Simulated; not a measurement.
**BH4ClO3: molecular dynamics (part 1 of 4)**

- system: BH4ClO3
- method: RKS PBE0/def2-SVP

It belongs to a series of runs on one base structure; here: dynamics from the highest image of the converged band. Figures and captions count atoms from 1; the log counts them from 0 in places.

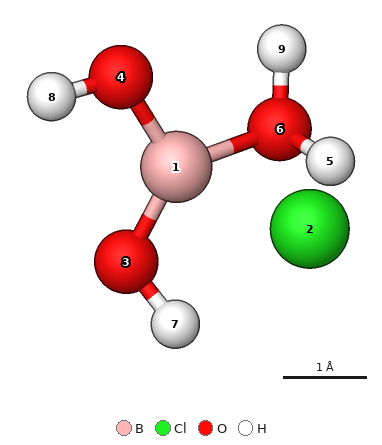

**Figure 1.** The structure as given in the input (ball-and-stick view, seen on its broad side; atoms are numbered from 1 in the order of the input).

Input file
```yaml
crystal:
  periodic: [false, false, false]
  atoms:
    - { symbol: B, position_ang: [-0.320079, 0.174553, -0.02374] }
    - { symbol: Cl, position_ang: [1.007119, -1.472376, -1.055866] }
    - { symbol: O, position_ang: [-0.580449, 1.028761, -1.04125] }
    - { symbol: O, position_ang: [-1.280206, -0.3629, 0.76843] }
    - { symbol: H, position_ang: [1.430176, -0.435682, 0.227289] }
    - { symbol: O, position_ang: [0.956202, 0.370495, 0.796727] }
    - { symbol: H, position_ang: [0.135626, 1.081621, -1.682006] }
    - { symbol: H, position_ang: [-2.128615, -0.425047, 0.318133] }
    - { symbol: H, position_ang: [0.780224, 0.040474, 1.692285] }
basis:
  gaussian: { orbitals: def2-SVP }
hamiltonian:
  xc: pbe0
md:
  timestep: 0.5
  n_steps: 200
  ensemble: nve
  temperature: 100.0
  initial_velocities: maxwell_boltzmann
  seed: 6744
```

Run on 2 threads of Intel Xeon (Sapphire Rapids), 16 GiB of memory available, shared host.

Command:
```bash
dft run input.yaml --threads 2 --pin off --max-ram 3072MiB --backend cpu --events-out ev --progress --plain --runs-dir out
```

What the program printed
```
Engine: dft, x86_64-unknown-linux-gnu
Functional definition: PBE0
  parameter a = 0.25
  parameter kappa = 0.804
  parameter beta = 0.06672455060314922
  exchange = (1 - a)*pbe_x(kappa = kappa, mu = beta*pi^2/3) + a*exact_x
  correlation = pbe_c(beta = beta)
979 factors; integrals over basis functions are off by at most 2.7e-4 eV
mean field evaluation 1: about -19381.3574 eV, gradient 6.4e1 eV
mean field evaluation 2: about -19376.1024 eV, gradient 8.5e1 eV
mean field evaluation 4: about -19388.2864 eV, gradient 1.2e0 eV
mean field evaluation 8: about -19388.3432 eV, gradient 6.6e-2 eV
mean field -19388.34324225 eV, -712.5084722616 hartree, gradient 3.8e-5 eV, S^2 0.000000; 0 other end points of the search recorded, 0 dependent functions left out
the calculation of the forces begins
reference -19388.34326370 eV, -712.5084730497 hartree; 25, 25 occupied and 69, 69 virtual orbitals, 979 factors
md step     0: t =     0.00 fs  T =   100.0 K  F+E_penalty+E_count = -19388.34324225 eV  E_kin = 0.090482 eV  conserved = -19388.25276025 eV  (25 SCF iters)
these checks for a lower state are left out or cut short: starts, cluster_reference, orbital_swaps, neighbouring_geometries, increment
979 factors; integrals over basis functions are off by at most 2.7e-4 eV
mean field evaluation 16: about -19388.2882 eV, gradient 6.4e-1 eV
mean field -19388.34276480 eV, -712.5084547156 hartree, gradient 1.0e-5 eV, S^2 0.000000; 0 other end points of the search recorded, 0 dependent functions left out
the calculation of the forces begins
reference -19388.34278624 eV, -712.5084555036 hartree; 25, 25 occupied and 69, 69 virtual orbitals, 979 factors
md step     1: t =     0.50 fs  T =    99.5 K  F+E_penalty+E_count = -19388.34276480 eV  E_kin = 0.090012 eV  conserved = -19388.25275247 eV  (25 SCF iters)
[... from here on the SCF iterations and repeated set-up lines of each step are left out, up to the last step ...]
md step     2: t =     1.00 fs  T =    97.7 K  F+E_penalty+E_count = -19388.34117023 eV  E_kin = 0.088434 eV  conserved = -19388.25273593 eV  (25 SCF iters)
md step     3: t =     1.50 fs  T =    95.0 K  F+E_penalty+E_count = -19388.33870901 eV  E_kin = 0.085992 eV  conserved = -19388.25271705 eV  (25 SCF iters)
md step     4: t =     2.00 fs  T =    91.7 K  F+E_penalty+E_count = -19388.33567127 eV  E_kin = 0.082969 eV  conserved = -19388.25270230 eV  (25 SCF iters)
md step     5: t =     2.50 fs  T =    88.0 K  F+E_penalty+E_count = -19388.33228713 eV  E_kin = 0.079592 eV  conserved = -19388.25269497 eV  (25 SCF iters)
md step     6: t =     3.00 fs  T =    84.0 K  F+E_penalty+E_count = -19388.32867445 eV  E_kin = 0.075980 eV  conserved = -19388.25269417 eV  (25 SCF iters)
md step     7: t =     3.50 fs  T =    79.7 K  F+E_penalty+E_count = -19388.32485383 eV  E_kin = 0.072159 eV  conserved = -19388.25269503 eV  (25 SCF iters)
md step     8: t =     4.00 fs  T =    75.3 K  F+E_penalty+E_count = -19388.32081968 eV  E_kin = 0.068127 eV  conserved = -19388.25269245 eV  (25 SCF iters)
md step     9: t =     4.50 fs  T =    70.7 K  F+E_penalty+E_count = -19388.31662236 eV  E_kin = 0.063940 eV  conserved = -19388.25268277 eV  (24 SCF iters)
md step    10: t =     5.00 fs  T =    66.0 K  F+E_penalty+E_count = -19388.31242082 eV  E_kin = 0.059754 eV  conserved = -19388.25266640 eV  (23 SCF iters)
md step    11: t =     5.50 fs  T =    61.7 K  F+E_penalty+E_count = -19388.30847484 eV  E_kin = 0.055827 eV  conserved = -19388.25264767 eV  (24 SCF iters)
md step    12: t =     6.00 fs  T =    58.0 K  F+E_penalty+E_count = -19388.30507861 eV  E_kin = 0.052446 eV  conserved = -19388.25263273 eV  (24 SCF iters)
md step    13: t =     6.50 fs  T =    55.1 K  F+E_penalty+E_count = -19388.30246584 eV  E_kin = 0.049839 eV  conserved = -19388.25262657 eV  (24 SCF iters)
md step    14: t =     7.00 fs  T =    53.2 K  F+E_penalty+E_count = -19388.30073140 eV  E_kin = 0.048101 eV  conserved = -19388.25263074 eV  (24 SCF iters)
md step    15: t =     7.50 fs  T =    52.1 K  F+E_penalty+E_count = -19388.29980842 eV  E_kin = 0.047166 eV  conserved = -19388.25264230 eV  (24 SCF iters)
md step    16: t =     8.00 fs  T =    51.8 K  F+E_penalty+E_count = -19388.29951434 eV  E_kin = 0.046859 eV  conserved = -19388.25265528 eV  (24 SCF iters)
md step    17: t =     8.50 fs  T =    51.9 K  F+E_penalty+E_count = -19388.29964329 eV  E_kin = 0.046980 eV  conserved = -19388.25266367 eV  (24 SCF iters)
md step    18: t =     9.00 fs  T =    52.4 K  F+E_penalty+E_count = -19388.30005819 eV  E_kin = 0.047393 eV  conserved = -19388.25266497 eV  (24 SCF iters)
md step    19: t =     9.50 fs  T =    53.1 K  F+E_penalty+E_count = -19388.30073281 eV  E_kin = 0.048072 eV  conserved = -19388.25266087 eV  (24 SCF iters)
md step    20: t =    10.00 fs  T =    54.2 K  F+E_penalty+E_count = -19388.30172547 eV  E_kin = 0.049069 eV  conserved = -19388.25265658 eV  (27 SCF iters)
md step    21: t =    10.50 fs  T =    55.7 K  F+E_penalty+E_count = -19388.30309940 eV  E_kin = 0.050442 eV  conserved = -19388.25265772 eV  (25 SCF iters)
md step    22: t =    11.00 fs  T =    57.7 K  F+E_penalty+E_count = -19388.30483640 eV  E_kin = 0.052169 eV  conserved = -19388.25266725 eV  (25 SCF iters)
md step    23: t =    11.50 fs  T =    59.8 K  F+E_penalty+E_count = -19388.30679115 eV  E_kin = 0.054107 eV  conserved = -19388.25268385 eV  (25 SCF iters)
md step    24: t =    12.00 fs  T =    61.9 K  F+E_penalty+E_count = -19388.30871082 eV  E_kin = 0.056008 eV  conserved = -19388.25270271 eV  (25 SCF iters)
md step    25: t =    12.50 fs  T =    63.6 K  F+E_penalty+E_count = -19388.31030919 eV  E_kin = 0.057591 eV  conserved = -19388.25271769 eV  (25 SCF iters)
md step    26: t =    13.00 fs  T =    64.8 K  F+E_penalty+E_count = -19388.31136055 eV  E_kin = 0.058636 eV  conserved = -19388.25272502 eV  (25 SCF iters)
md step    27: t =    13.50 fs  T =    65.3 K  F+E_penalty+E_count = -19388.31176661 eV  E_kin = 0.059044 eV  conserved = -19388.25272252 eV  (25 SCF iters)
md step    28: t =    14.00 fs  T =    65.1 K  F+E_penalty+E_count = -19388.31157676 eV  E_kin = 0.058864 eV  conserved = -19388.25271306 eV  (25 SCF iters)
md step    29: t =    14.50 fs  T =    64.4 K  F+E_penalty+E_count = -19388.31094667 eV  E_kin = 0.058245 eV  conserved = -19388.25270171 eV  (25 SCF iters)
md step    30: t =    15.00 fs  T =    63.4 K  F+E_penalty+E_count = -19388.31006171 eV  E_kin = 0.057368 eV  conserved = -19388.25269327 eV  (25 SCF iters)
md step    31: t =    15.50 fs  T =    62.3 K  F+E_penalty+E_count = -19388.30906081 eV  E_kin = 0.056370 eV  conserved = -19388.25269036 eV  (25 SCF iters)
md step    32: t =    16.00 fs  T =    61.1 K  F+E_penalty+E_count = -19388.30799607 eV  E_kin = 0.055304 eV  conserved = -19388.25269201 eV  (24 SCF iters)
md step    33: t =    16.50 fs  T =    59.9 K  F+E_penalty+E_count = -19388.30684785 eV  E_kin = 0.054153 eV  conserved = -19388.25269438 eV  (25 SCF iters)
md step    34: t =    17.00 fs  T =    58.5 K  F+E_penalty+E_count = -19388.30558405 eV  E_kin = 0.052891 eV  conserved = -19388.25269312 eV  (25 SCF iters)
md step    35: t =    17.50 fs  T =    57.0 K  F+E_penalty+E_count = -19388.30422746 eV  E_kin = 0.051541 eV  conserved = -19388.25268598 eV  (24 SCF iters)
md step    36: t =    18.00 fs  T =    55.5 K  F+E_penalty+E_count = -19388.30289035 eV  E_kin = 0.050216 eV  conserved = -19388.25267432 eV  (24 SCF iters)
md step    37: t =    18.50 fs  T =    54.3 K  F+E_penalty+E_count = -19388.30175425 eV  E_kin = 0.049092 eV  conserved = -19388.25266233 eV  (24 SCF iters)
md step    38: t =    19.00 fs  T =    53.4 K  F+E_penalty+E_count = -19388.30100625 eV  E_kin = 0.048352 eV  conserved = -19388.25265459 eV  (24 SCF iters)
md step    39: t =    19.50 fs  T =    53.2 K  F+E_penalty+E_count = -19388.30076835 eV  E_kin = 0.048115 eV  conserved = -19388.25265356 eV  (24 SCF iters)
md step    40: t =    20.00 fs  T =    53.5 K  F+E_penalty+E_count = -19388.30105903 eV  E_kin = 0.048401 eV  conserved = -19388.25265845 eV  (24 SCF iters)
md step    41: t =    20.50 fs  T =    54.3 K  F+E_penalty+E_count = -19388.30180541 eV  E_kin = 0.049140 eV  conserved = -19388.25266573 eV  (24 SCF iters)
md step    42: t =    21.00 fs  T =    55.5 K  F+E_penalty+E_count = -19388.30289678 eV  E_kin = 0.050226 eV  conserved = -19388.25267118 eV  (27 SCF iters)
md step    43: t =    21.50 fs  T =    57.0 K  F+E_penalty+E_count = -19388.30424934 eV  E_kin = 0.051577 eV  conserved = -19388.25267207 eV  (24 SCF iters)
md step    44: t =    22.00 fs  T =    58.8 K  F+E_penalty+E_count = -19388.30584967 eV  E_kin = 0.053182 eV  conserved = -19388.25266817 eV  (24 SCF iters)
md step    45: t =    22.50 fs  T =    60.9 K  F+E_penalty+E_count = -19388.30775796 eV  E_kin = 0.055096 eV  conserved = -19388.25266202 eV  (24 SCF iters)
md step    46: t =    23.00 fs  T =    63.5 K  F+E_penalty+E_count = -19388.31006927 eV  E_kin = 0.057412 eV  conserved = -19388.25265746 eV  (24 SCF iters)
md step    47: t =    23.50 fs  T =    66.5 K  F+E_penalty+E_count = -19388.31285271 eV  E_kin = 0.060195 eV  conserved = -19388.25265808 eV  (25 SCF iters)
md step    48: t =    24.00 fs  T =    70.1 K  F+E_penalty+E_count = -19388.31609686 eV  E_kin = 0.063432 eV  conserved = -19388.25266497 eV  (24 SCF iters)
md step    49: t =    24.50 fs  T =    74.1 K  F+E_penalty+E_count = -19388.31969353 eV  E_kin = 0.067018 eV  conserved = -19388.25267589 eV  (25 SCF iters)
md step    50: t =    25.00 fs  T =    78.2 K  F+E_penalty+E_count = -19388.32347397 eV  E_kin = 0.070788 eV  conserved = -19388.25268583 eV  (25 SCF iters)
md step    51: t =    25.50 fs  T =    82.4 K  F+E_penalty+E_count = -19388.32728595 eV  E_kin = 0.074596 eV  conserved = -19388.25268957 eV  (25 SCF iters)
md step    52: t =    26.00 fs  T =    86.6 K  F+E_penalty+E_count = -19388.33107371 eV  E_kin = 0.078389 eV  conserved = -19388.25268460 eV  (25 SCF iters)
md step    53: t =    26.50 fs  T =    90.9 K  F+E_penalty+E_count = -19388.33491619 eV  E_kin = 0.082243 eV  conserved = -19388.25267293 eV  (25 SCF iters)
md step    54: t =    27.00 fs  T =    95.4 K  F+E_penalty+E_count = -19388.33899702 eV  E_kin = 0.086337 eV  conserved = -19388.25265983 eV  (24 SCF iters)
md step    55: t =    27.50 fs  T =   100.4 K  F+E_penalty+E_count = -19388.34352002 eV  E_kin = 0.090868 eV  conserved = -19388.25265187 eV  (24 SCF iters)
md step    56: t =    28.00 fs  T =   106.1 K  F+E_penalty+E_count = -19388.34861023 eV  E_kin = 0.095957 eV  conserved = -19388.25265282 eV  (23 SCF iters)
md step    57: t =    28.50 fs  T =   112.3 K  F+E_penalty+E_count = -19388.35425411 eV  E_kin = 0.101592 eV  conserved = -19388.25266231 eV  (25 SCF iters)
md step    58: t =    29.00 fs  T =   119.0 K  F+E_penalty+E_count = -19388.36030560 eV  E_kin = 0.107630 eV  conserved = -19388.25267586 eV  (24 SCF iters)
md step    59: t =    29.50 fs  T =   125.8 K  F+E_penalty+E_count = -19388.36655390 eV  E_kin = 0.113866 eV  conserved = -19388.25268770 eV  (24 SCF iters)
md step    60: t =    30.00 fs  T =   132.8 K  F+E_penalty+E_count = -19388.37281569 eV  E_kin = 0.120123 eV  conserved = -19388.25269275 eV  (24 SCF iters)
md step    61: t =    30.50 fs  T =   139.6 K  F+E_penalty+E_count = -19388.37901132 eV  E_kin = 0.126322 eV  conserved = -19388.25268966 eV  (25 SCF iters)
md step    62: t =    31.00 fs  T =   146.4 K  F+E_penalty+E_count = -19388.38518915 eV  E_kin = 0.132508 eV  conserved = -19388.25268067 eV  (25 SCF iters)
md step    63: t =    31.50 fs  T =   153.4 K  F+E_penalty+E_count = -19388.39149114 eV  E_kin = 0.138821 eV  conserved = -19388.25267041 eV  (25 SCF iters)
md step    64: t =    32.00 fs  T =   160.7 K  F+E_penalty+E_count = -19388.39807609 eV  E_kin = 0.145411 eV  conserved = -19388.25266460 eV  (24 SCF iters)
md step    65: t =    32.50 fs  T =   168.4 K  F+E_penalty+E_count = -19388.40503242 eV  E_kin = 0.152366 eV  conserved = -19388.25266689 eV  (28 SCF iters)
md step    66: t =    33.00 fs  T =   176.4 K  F+E_penalty+E_count = -19388.41232233 eV  E_kin = 0.159645 eV  conserved = -19388.25267714 eV  (24 SCF iters)
md step    67: t =    33.50 fs  T =   184.7 K  F+E_penalty+E_count = -19388.41978470 eV  E_kin = 0.167093 eV  conserved = -19388.25269134 eV  (25 SCF iters)
md step    68: t =    34.00 fs  T =   192.8 K  F+E_penalty+E_count = -19388.42719771 eV  E_kin = 0.174494 eV  conserved = -19388.25270362 eV  (25 SCF iters)
md step    69: t =    34.50 fs  T =   200.8 K  F+E_penalty+E_count = -19388.43437204 eV  E_kin = 0.181663 eV  conserved = -19388.25270883 eV  (24 SCF iters)
md step    70: t =    35.00 fs  T =   208.4 K  F+E_penalty+E_count = -19388.44123007 eV  E_kin = 0.188525 eV  conserved = -19388.25270513 eV  (24 SCF iters)
md step    71: t =    35.50 fs  T =   215.7 K  F+E_penalty+E_count = -19388.44783291 eV  E_kin = 0.195138 eV  conserved = -19388.25269481 eV  (25 SCF iters)
md step    72: t =    36.00 fs  T =   222.9 K  F+E_penalty+E_count = -19388.45434507 eV  E_kin = 0.201662 eV  conserved = -19388.25268298 eV  (25 SCF iters)
md step    73: t =    36.50 fs  T =   230.2 K  F+E_penalty+E_count = -19388.46095782 eV  E_kin = 0.208283 eV  conserved = -19388.25267458 eV  (25 SCF iters)
md step    74: t =    37.00 fs  T =   237.8 K  F+E_penalty+E_count = -19388.46781140 eV  E_kin = 0.215139 eV  conserved = -19388.25267241 eV  (25 SCF iters)
md step    75: t =    37.50 fs  T =   245.7 K  F+E_penalty+E_count = -19388.47495025 eV  E_kin = 0.222274 eV  conserved = -19388.25267618 eV  (25 SCF iters)
md step    76: t =    38.00 fs  T =   253.8 K  F+E_penalty+E_count = -19388.48232679 eV  E_kin = 0.229644 eV  conserved = -19388.25268298 eV  (24 SCF iters)
md step    77: t =    38.50 fs  T =   262.1 K  F+E_penalty+E_count = -19388.48984606 eV  E_kin = 0.237157 eV  conserved = -19388.25268880 eV  (25 SCF iters)
md step    78: t =    39.00 fs  T =   270.5 K  F+E_penalty+E_count = -19388.49742692 eV  E_kin = 0.244737 eV  conserved = -19388.25269039 eV  (25 SCF iters)
md step    79: t =    39.50 fs  T =   278.9 K  F+E_penalty+E_count = -19388.50505070 eV  E_kin = 0.252364 eV  conserved = -19388.25268697 eV  (23 SCF iters)
md step    80: t =    40.00 fs  T =   287.5 K  F+E_penalty+E_count = -19388.51277406 eV  E_kin = 0.260094 eV  conserved = -19388.25268047 eV  (25 SCF iters)
md step    81: t =    40.50 fs  T =   296.2 K  F+E_penalty+E_count = -19388.52069998 eV  E_kin = 0.268025 eV  conserved = -19388.25267459 eV  (25 SCF iters)
md step    82: t =    41.00 fs  T =   305.3 K  F+E_penalty+E_count = -19388.52891999 eV  E_kin = 0.276247 eV  conserved = -19388.25267295 eV  (25 SCF iters)
md step    83: t =    41.50 fs  T =   314.7 K  F+E_penalty+E_count = -19388.53745667 eV  E_kin = 0.284779 eV  conserved = -19388.25267787 eV  (25 SCF iters)
md step    84: t =    42.00 fs  T =   324.4 K  F+E_penalty+E_count = -19388.54623286 eV  E_kin = 0.293544 eV  conserved = -19388.25268847 eV  (25 SCF iters)
md step    85: t =    42.50 fs  T =   334.2 K  F+E_penalty+E_count = -19388.55508506 eV  E_kin = 0.302383 eV  conserved = -19388.25270159 eV  (31 SCF iters)
md step    86: t =    43.00 fs  T =   343.8 K  F+E_penalty+E_count = -19388.56381109 eV  E_kin = 0.311097 eV  conserved = -19388.25271389 eV  (32 SCF iters)
md step    87: t =    43.50 fs  T =   353.1 K  F+E_penalty+E_count = -19388.57222499 eV  E_kin = 0.319502 eV  conserved = -19388.25272264 eV  (27 SCF iters)
md step    88: t =    44.00 fs  T =   361.9 K  F+E_penalty+E_count = -19388.58019616 eV  E_kin = 0.327468 eV  conserved = -19388.25272768 eV  (32 SCF iters)
md step    89: t =    44.50 fs  T =   370.2 K  F+E_penalty+E_count = -19388.58765668 eV  E_kin = 0.334927 eV  conserved = -19388.25272961 eV  (32 SCF iters)
md step    90: t =    45.00 fs  T =   377.8 K  F+E_penalty+E_count = -19388.59458768 eV  E_kin = 0.341858 eV  conserved = -19388.25273013 eV  (31 SCF iters)
md step    91: t =    45.50 fs  T =   384.9 K  F+E_penalty+E_count = -19388.60099312 eV  E_kin = 0.348262 eV  conserved = -19388.25273082 eV  (31 SCF iters)
md step    92: t =    46.00 fs  T =   391.4 K  F+E_penalty+E_count = -19388.60687359 eV  E_kin = 0.354141 eV  conserved = -19388.25273266 eV  (31 SCF iters)
md step    93: t =    46.50 fs  T =   397.3 K  F+E_penalty+E_count = -19388.61220640 eV  E_kin = 0.359469 eV  conserved = -19388.25273700 eV  (31 SCF iters)
md step    94: t =    47.00 fs  T =   402.5 K  F+E_penalty+E_count = -19388.61693330 eV  E_kin = 0.364190 eV  conserved = -19388.25274317 eV  (31 SCF iters)
md step    95: t =    47.50 fs  T =   407.0 K  F+E_penalty+E_count = -19388.62096904 eV  E_kin = 0.368220 eV  conserved = -19388.25274945 eV  (31 SCF iters)
md step    96: t =    48.00 fs  T =   410.6 K  F+E_penalty+E_count = -19388.62422849 eV  E_kin = 0.371475 eV  conserved = -19388.25275357 eV  (31 SCF iters)
md step    97: t =    48.50 fs  T =   413.2 K  F+E_penalty+E_count = -19388.62666241 eV  E_kin = 0.373909 eV  conserved = -19388.25275375 eV  (31 SCF iters)
md step    98: t =    49.00 fs  T =   415.0 K  F+E_penalty+E_count = -19388.62828228 eV  E_kin = 0.375532 eV  conserved = -19388.25275052 eV  (31 SCF iters)
md step    99: t =    49.50 fs  T =   416.0 K  F+E_penalty+E_count = -19388.62915473 eV  E_kin = 0.376409 eV  conserved = -19388.25274601 eV  (31 SCF iters)
md step   100: t =    50.00 fs  T =   416.2 K  F+E_penalty+E_count = -19388.62936806 eV  E_kin = 0.376625 eV  conserved = -19388.25274332 eV  (30 SCF iters)
md step   101: t =    50.50 fs  T =   415.8 K  F+E_penalty+E_count = -19388.62898616 eV  E_kin = 0.376242 eV  conserved = -19388.25274409 eV  (30 SCF iters)
md step   102: t =    51.00 fs  T =   414.7 K  F+E_penalty+E_count = -19388.62801732 eV  E_kin = 0.375268 eV  conserved = -19388.25274896 eV  (30 SCF iters)
md step   103: t =    51.50 fs  T =   413.0 K  F+E_penalty+E_count = -19388.62640688 eV  E_kin = 0.373650 eV  conserved = -19388.25275659 eV  (30 SCF iters)
md step   104: t =    52.00 fs  T =   410.3 K  F+E_penalty+E_count = -19388.62405574 eV  E_kin = 0.371291 eV  conserved = -19388.25276492 eV  (31 SCF iters)
md step   105: t =    52.50 fs  T =   406.8 K  F+E_penalty+E_count = -19388.62085101 eV  E_kin = 0.368079 eV  conserved = -19388.25277215 eV  (27 SCF iters)
md step   106: t =    53.00 fs  T =   402.2 K  F+E_penalty+E_count = -19388.61669695 eV  E_kin = 0.363920 eV  conserved = -19388.25277653 eV  (31 SCF iters)
```

Run time: the PBE0/def2-SVP dynamics run behind this (9 atoms in its input) took 4.9 min of wall time on 2 threads of Intel Xeon Platinum 8488C (Sapphire Rapids). The machine was shared, so the time is rough. The program was a development build.
